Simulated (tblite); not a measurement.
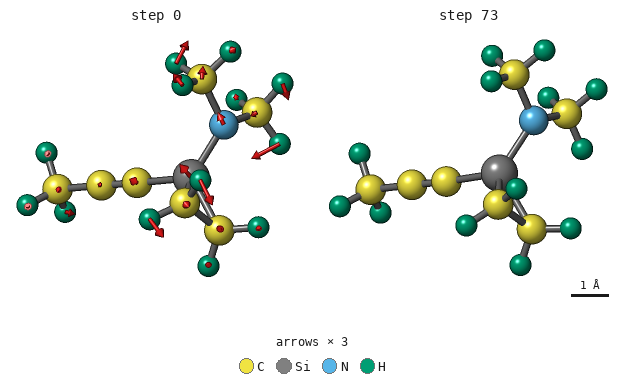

The structure of C7H13NSi before (left) and after (right) a relaxation, at one scale. The red arrows give the displacements, 3 times their true length.

A ball-and-stick model, seen at a tilt.

Theory: GFN2-xTB geometry optimisation, gas phase in tblite. 

Q: What changed between the two?

A: After 73 geometry steps the energy has fallen by 8.07 kcal/mol. The largest moves after the best rigid fit, 0.30 Å, are those of H atoms. By element the largest moves are H 0.30 Å, Si 0.20 Å, N 0.13 Å, C 0.13 Å. Near-neighbour distances that change, for instance: C–Si 1.818 → 1.878 Å, C–C 1.496 → 1.543 Å, C–N 1.478 → 1.442 Å, C–Si 1.845 → 1.878 Å. Bond angles that change, for instance: Si–C–H 114.7° → 121.3°, Si–C–H 115.7° → 121.2°, N–Si–C 111.9° → 116.7°.

The GFN2-xTB geometry optimisation behind this (22 atoms in its input) needed 2.3 s of wall time on one thread of Intel Xeon at 2.5 GHz, with a peak memory of 0.18 GiB. The host was shared with other jobs, which can slow a run.
